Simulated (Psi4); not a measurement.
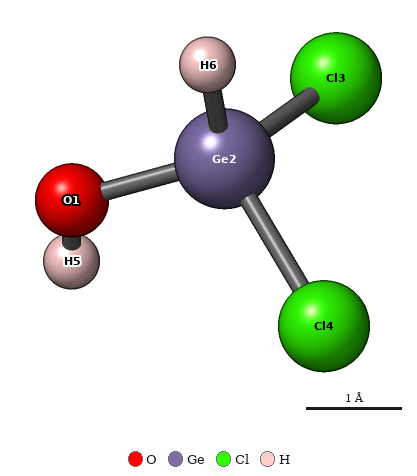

Fig. 1: The structure as given in the input (ball-and-stick view, seen at a tilt; atoms are numbered from 1 in the order of the input). Sticks mark near contacts. Bond lengths as drawn: Cl–Ge 2.16 Å, Ge–H 1.51 Å, Ge–O 1.77 Å and H–O 0.97 Å.

# Single-point calculation of GeH2Cl2O (charge −1)

The run: single-point calculation of GeH2Cl2O, charge −1, multiplicity 2. Method and program: MP2/def2-SVPD, UHF (Psi4 1.11).

The geometry was optimised with mp2/def2-SVPD.

What the program printed
```
Psi4 1.11 release

    SCF Algorithm Type (re)set to DF.

   => Loading Basis Set <=

    Name: DEF2-SVPD
    Role: ORBITAL
    Keyword: BASIS

         ---------------------------------------------------------
                                   SCF
                              UHF Reference
                        1 Threads,   1525 MiB Core
         ---------------------------------------------------------

  ==> Geometry <==

    Molecular point group: c1
    Full point group: C1

    Geometry (in Angstrom), charge = -1, multiplicity = 2:

       Center              X                  Y                   Z               Mass
    ------------   -----------------  -----------------  -----------------  -----------------
         O            0.386122806276     0.235145941150    -1.900982798914    15.994914619570
         GE           0.386122806276     0.235145941150    -0.134735798914    73.921177761000
         CL           0.386122806276    -1.791334547519     0.606045539765    34.968852682000
         CL          -1.414900566921     1.164672865836     0.605393366219    34.968852682000
         H           -0.366119774805    -0.217986923165    -2.308366194976     1.007825032230
         H            1.612887809891     0.982242459842     0.327127320620     1.007825032230

  Running in c1 symmetry.

  Rotational constants: A =      0.12233  B =      0.07293  C =      0.05176 [cm^-1]
  Rotational constants: A =   3667.28834  B =   2186.51382  C =   1551.87125 [MHz]
  Nuclear repulsion =  468.148414993111771

  Charge       = -1
  Multiplicity = 2
  Electrons    = 77
  Nalpha       = 39
  Nbeta        = 38

  ==> Algorithm <==

  SCF Algorithm Type is DF.
  DIIS enabled.
  MOM disabled.
  Fractional occupation disabled.
  Guess Type is SAD.
  Energy threshold   = 1.00e-08
  Density threshold  = 1.00e-08
  Integral threshold = 1.00e-12

  ==> Primary Basis <==

  Basis Set: DEF2-SVPD
    Blend: DEF2-SVPD
    Number of shells: 53
    Number of basis functions: 131
    Number of Cartesian functions: 141
    Spherical Harmonics?: true
    Max angular momentum: 2

   => Loading Basis Set <=

    Name: (DEF2-SVPD AUX)
    Role: JKFIT
    Keyword: DF_BASIS_SCF

  ==> Integral Setup <==

  DFHelper Memory: AOs need 0.087 GiB; user supplied 1.118 GiB.
  SCF_SUBTYPE=INCORE selected. In-core MEM_DF algorithm will be used.
  Using in-core AOs.

  ==> MemDFJK: Density-Fitted J/K Matrices <==

    J tasked:                   Yes
    K tasked:                   Yes
    wK tasked:                   No
    Memory [MiB]:              1144
    Algorithm:                 Core
    Schwarz Cutoff:           1E-12
    Mask sparsity (%):       1.7481
    Fitting Condition:        1E-10

   => Auxiliary Basis Set <=

  Basis Set: (DEF2-SVPD AUX)
    Blend: DEF2-UNIVERSAL-JKFIT
    Number of shells: 173
    Number of basis functions: 635
    Number of Cartesian functions: 814
    Spherical Harmonics?: true
    Max angular momentum: 5

  Minimum eigenvalue in the overlap matrix is 7.6398281258E-04.
  Reciprocal condition number of the overlap matrix is 1.0134215462E-04.
    Using symmetric orthogonalization.

  ==> Pre-Iterations <==

  SCF Guess: Superposition of Atomic Densities via on-the-fly atomic UHF (no occupation information).

   -------------------------
    Irrep   Nso     Nmo
   -------------------------
     A        131     131
   -------------------------
    Total     131     131
   -------------------------

  ==> Iterations <==

                           Total Energy        Delta E     RMS |[F,P]|

   @DF-UHF iter SAD: -3065.62648338259078   -3.06563e+03   0.00000e+00
   @DF-UHF iter   1: -3068.72715039720515   -3.10067e+00   1.64755e-02 DIIS/ADIIS
   @DF-UHF iter   2: -3069.23971816440508   -5.12568e-01   1.38980e-02 DIIS/ADIIS
   @DF-UHF iter   3: -3069.84771820877722   -6.08000e-01   5.96077e-04 DIIS/ADIIS
   @DF-UHF iter   4: -3069.85215068810885   -4.43248e-03   1.66402e-04 SOSCF, nmicro=5
   @DF-UHF iter   5: -3069.85314472783330   -9.94040e-04   2.83313e-05 SOSCF, nmicro=5
   @DF-UHF iter   6: -3069.80828752038406    4.48572e-02   1.67811e-03 SOSCF, nmicro=5
   @DF-UHF iter   7: -3069.84693962808842   -3.86521e-02   5.66701e-04 DIIS/ADIIS
   @DF-UHF iter   8: -3069.85289862843592   -5.95900e-03   2.18444e-04 SOSCF, nmicro=5
   @DF-UHF iter   9: -3069.85439586307848   -1.49723e-03   8.49656e-05 SOSCF, nmicro=5
   @DF-UHF iter  10: -3069.85505129499825   -6.55432e-04   9.58158e-05 SOSCF, nmicro=5
   @DF-UHF iter  11: -3069.85529940696870   -2.48112e-04   1.27681e-05 SOSCF, nmicro=5
   @DF-UHF iter  12: -3069.85531191201835   -1.25050e-05   8.83938e-06 SOSCF, nmicro=5
   @DF-UHF iter  13: -3069.85531352918679   -1.61717e-06   1.74649e-06 SOSCF, nmicro=5
   @DF-UHF iter  14: -3069.85531371203570   -1.82849e-07   1.22398e-06 SOSCF, nmicro=5
   @DF-UHF iter  15: -3069.85531373604363   -2.40079e-08   2.58000e-07 SOSCF, nmicro=5
   @DF-UHF iter  16: -3069.85531373929734   -3.25372e-09   1.82316e-07 SOSCF, nmicro=5
   @DF-UHF iter  17: -3069.85531373974845   -4.51109e-10   3.85791e-08 SOSCF, nmicro=5
   @DF-UHF iter  18: -3069.85531373981848   -7.00311e-11   2.74811e-08 SOSCF, nmicro=5
   @DF-UHF iter  19: -3069.85531373982712   -8.64020e-12   5.74718e-09 SOSCF, nmicro=conv
  Energy and wave function converged.

  ==> Post-Iterations <==

   @Spin Contamination Metric:   2.023810465E-03
   @S^2 Expected:                7.500000000E-01
   @S^2 Observed:                7.520238105E-01
   @S   Expected:                5.000000000E-01
   @S   Observed:                5.000000000E-01

    Orbital Energies [Eh]
    ---------------------

    Alpha Occupied:

       1A   -405.144180     2A   -104.666138     3A   -104.666090
       4A    -52.065919     5A    -46.168199     6A    -46.167468
       7A    -46.166706     8A    -20.416577     9A    -10.427388
      10A    -10.427342    11A     -7.901572    12A     -7.901523
      13A     -7.899030    14A     -7.898981    15A     -7.898908
      16A     -7.898858    17A     -7.125946    18A     -5.105770
      19A     -5.104157    20A     -5.101771    21A     -1.583330
      22A     -1.582494    23A     -1.578231    24A     -1.574907
      25A     -1.574422    26A     -1.162745    27A     -0.968689
      28A     -0.945184    29A     -0.608321    30A     -0.499135
      31A     -0.427562    32A     -0.416514    33A     -0.385711
      34A     -0.352779    35A     -0.339128    36A     -0.330286
      37A     -0.328680    38A     -0.319331    39A      0.057665

    Alpha Virtual:

      40A      0.197464    41A      0.204019    42A      0.206838
      43A      0.242844    44A      0.252867    45A      0.253503
      46A      0.261451    47A      0.272533    48A      0.292678
      49A      0.293069    50A      0.302786    51A      0.320644
      52A      0.358307    53A      0.372624    54A      0.385236
      55A      0.398047    56A      0.403864    57A      0.418240
      58A      0.422633    59A      0.433921    60A      0.455209
      61A      0.478314    62A      0.497796    63A      0.521379
      64A      0.532933    65A      0.540790    66A      0.543425
      67A      0.555359    68A      0.560385    69A      0.578332
      70A      0.585762    71A      0.595687    72A      0.619489
      73A      0.631839    74A      0.641861    75A      0.668067
      76A      0.683440    77A      0.705255    78A      0.727939
      79A      0.795872    80A      0.830296    81A      0.851483
      82A      0.864340    83A      0.864706    84A      0.904986
      85A      0.946791    86A      1.000795    87A      1.012610
      88A      1.069032    89A      1.081824    90A      1.083548
      91A      1.155128    92A      1.203965    93A      1.229556
      94A      1.306678    95A      1.375448    96A      1.380374
      97A      1.380829    98A      1.386323    99A      1.389942
     100A      1.407326   101A      1.437403   102A      1.441943
     103A      1.447555   104A      1.514960   105A      1.557597
     106A      1.561335   107A      1.587186   108A      1.629251
     109A      1.665830   110A      1.719022   111A      1.801446
     112A      1.920797   113A      1.938042   114A      2.060243
     115A      2.130657   116A      2.200595   117A      2.236236
     118A      2.239782   119A      2.399606   120A      2.466743
     121A      2.763164   122A      3.008619   123A      3.084986
     124A      3.113661   125A      3.130141   126A      3.207122
     127A      3.387321   128A      3.475142   129A      3.559639
     130A      3.693207   131A      4.424568

    Beta Occupied:

       1A   -405.143824     2A   -104.665616     3A   -104.665567
       4A    -52.065542     5A    -46.168123     6A    -46.167357
       7A    -46.166417     8A    -20.413066     9A    -10.426462
      10A    -10.426413    11A     -7.901109    12A     -7.901061
      13A     -7.898606    14A     -7.898555    15A     -7.898402
      16A     -7.898351    17A     -7.124907    18A     -5.105402
      19A     -5.103768    20A     -5.101048    21A     -1.583061
      22A     -1.582248    23A     -1.577766    24A     -1.574543
      25A     -1.574006    26A     -1.151902    27A     -0.964874
      28A     -0.941626    29A     -0.604786    30A     -0.497267
      31A     -0.421550    32A     -0.415334    33A     -0.384005
      34A     -0.352111    35A     -0.336395    36A     -0.327307
      37A     -0.325124    38A     -0.318901

    Beta Virtual:

      39A      0.193208    40A      0.214935    41A      0.224501
      42A      0.231588    43A      0.253371    44A      0.260761
      45A      0.268833    46A      0.271863    47A      0.287369
      48A      0.299644    49A      0.316398    50A      0.328661
      51A      0.330975    52A      0.369515    53A      0.383135
      54A      0.393582    55A      0.403771    56A      0.408771
      57A      0.428219    58A      0.433090    59A      0.440417
      60A      0.462946    61A      0.483885    62A      0.504283
      63A      0.525336    64A      0.536795    65A      0.545093
      66A      0.547372    67A      0.560578    68A      0.564030
      69A      0.583945    70A      0.592873    71A      0.605935
      72A      0.628187    73A      0.634544    74A      0.648601
      75A      0.672970    76A      0.691106    77A      0.714277
      78A      0.731791    79A      0.800856    80A      0.834954
      81A      0.855083    82A      0.867098    83A      0.868206
      84A      0.906706    85A      0.950192    86A      1.004835
      87A      1.015708    88A      1.071357    89A      1.084192
      90A      1.088829    91A      1.158964    92A      1.205811
      93A      1.231276    94A      1.311327    95A      1.376328
      96A      1.382557    97A      1.382768    98A      1.387044
      99A      1.391407   100A      1.410861   101A      1.439604
     102A      1.443871   103A      1.450255   104A      1.517225
     105A      1.561258   106A      1.563421   107A      1.589719
     108A      1.631367   109A      1.668032   110A      1.720358
     111A      1.802061   112A      1.923059   113A      1.939611
     114A      2.062722   115A      2.134037   116A      2.205775
     117A      2.237650   118A      2.243283   119A      2.401780
     120A      2.469546   121A      2.767266   122A      3.009675
     123A      3.086225   124A      3.114938   125A      3.131241
     126A      3.209228   127A      3.388553   128A      3.478045
     129A      3.561503   130A      3.694021   131A      4.426848

    Final Occupation by Irrep:
              A
    DOCC [    38 ]
    SOCC [     1 ]
    NA   [    39 ]
    NB   [    38 ]

  @DF-UHF Final Energy: -3069.85531373982712

   => Energetics <=

    Nuclear Repulsion Energy =            468.1484149931117713
    One-Electron Energy =               -5213.8627468592576406
    Two-Electron Energy =                1675.8590181263182330
    Total Energy =                      -3069.8553137398275794

  UHF NO Occupations:
  HONO-2 :   37  A 1.9998090
  HONO-1 :   38  A 1.9996797
  HONO-0 :   39  A 1.0000000
  LUNO+0 :   40  A 0.0003203
  LUNO+1 :   41  A 0.0001910
  LUNO+2 :   42  A 0.0001692
  LUNO+3 :   43  A 0.0001606

Computation Completed

Properties will be evaluated at   0.000000,   0.000000,   0.000000 [a0]

Properties computed using the SCF density matrix

 Multipole Moments:

 ------------------------------------------------------------------------------------
     Multipole            Electronic (a.u.)      Nuclear  (a.u.)        Total (a.u.)
 ------------------------------------------------------------------------------------

 L = 1.  Multiply by 2.5417464519 to convert [e a0] to [Debye]
 Dipole X            :          2.3146567           -1.5071353            0.8075214
 Dipole Y            :          1.3980228           -0.9130314            0.4849914
 Dipole Z            :          3.7717936           -1.7124423            2.0593513
 Magnitude           :                                                    2.2645608

 ------------------------------------------------------------------------------------

	total time  =         18 seconds =       0.30 minutes

  //>>>>>>>>>>>>>>>>>>>>>>>>>>>>>>>>>>>//
  //               DFMP2               //
  //<<<<<<<<<<<<<<<<<<<<<<<<<<<<<<<<<<<//

   => Loading Basis Set <=

    Name: (DEF2-SVPD AUX)
    Role: RIFIT
    Keyword: DF_BASIS_MP2

	 --------------------------------------------------------
	                          DF-MP2
	      2nd-Order Density-Fitted Moller-Plesset Theory
	              UMP2 Wavefunction,   1 Threads

	 --------------------------------------------------------

	 --------------------------------------------------------
	                 NBF =   131, NAUX =   409
	 --------------------------------------------------------
	   CLASS    FOCC     OCC    AOCC    AVIR     VIR    FVIR
	   ALPHA      20      39      19      92      92       0
	    BETA      20      38      18      93      93       0
	 --------------------------------------------------------

	-----------------------------------------------------------
	 ==================> DF-MP2 Energies <====================
	-----------------------------------------------------------
	 Reference Energy          =   -3069.8553137398271247 [Eh]
	 Singles Energy            =      -0.0000000000000000 [Eh]
	 Same-Spin Energy          =      -0.2167789073585509 [Eh]
	 Opposite-Spin Energy      =      -0.5264700538355891 [Eh]
	 Correlation Energy        =      -0.7432489611941400 [Eh]
	 Total Energy              =   -3070.5985627010213648 [Eh]
	-----------------------------------------------------------
	 ================> DF-SCS-MP2 Energies <==================
	-----------------------------------------------------------
	 SCS Same-Spin Scale       =       0.3333333333333333 [-]
	 SCS Opposite-Spin Scale   =       1.2000000000000000 [-]
	 SCS Same-Spin Energy      =      -0.0722596357861836 [Eh]
	 SCS Opposite-Spin Energy  =      -0.6317640646027068 [Eh]
	 SCS Correlation Energy    =      -0.7040237003888905 [Eh]
	 SCS Total Energy          =   -3070.5593374402160407 [Eh]
	-----------------------------------------------------------

	total time  =          1 seconds =       0.02 minutes

    Psi4 run time: 0:00:18.98
```

This output came from the following input.

The input (job.dat)
```
memory 1600 MB

molecule {
  -1 2
  O
  Ge 1 r2
  Cl 2 r3 1 a3
  Cl 2 r4 1 a4 3 d4
  H 1 r5 2 a5 3 d5
  H 2 r6 1 a6 5 d6

  r2 = 1.766247
  r3 = 2.157633
  a3 = 110.07992
  r4 = 2.15766
  a4 = 110.06122
  d4 = -117.29873
  r5 = 0.96807
  a5 = 114.88638
  d5 = 58.93625
  r6 = 1.508782
  a6 = 107.82535
  d6 = -179.72245
  symmetry c1
}

set basis def2-SVPD
set reference uhf
set num_frozen_docc 20
set soscf true
set soscf_start_convergence 0.001
set maxiter 100

E, wfn = energy('mp2', return_wfn=True)
```

Launch command:
```bash
psi4 -n 1 job.dat job.out
```

Summary

| quantity | value |
| --- | --- |
| outcome | converged |
| total energy | −3070.598563 hartree |
| SCF energy | −3069.855314 hartree |
| MP2 energy | −3070.598563 hartree |
| correlation energy | −0.743249 hartree |
| basis functions | 131 |
| ⟨S²⟩ | 0.752 |
| hardware | 1 thread of Intel Xeon @ 2.50GHz (Skylake/Cascade Lake), 176 GiB of memory available, shared host |
| wall time | 21 s |
| peak memory | 0.32 GiB |

Remarks

Further notes kept with the run: unbound anion.
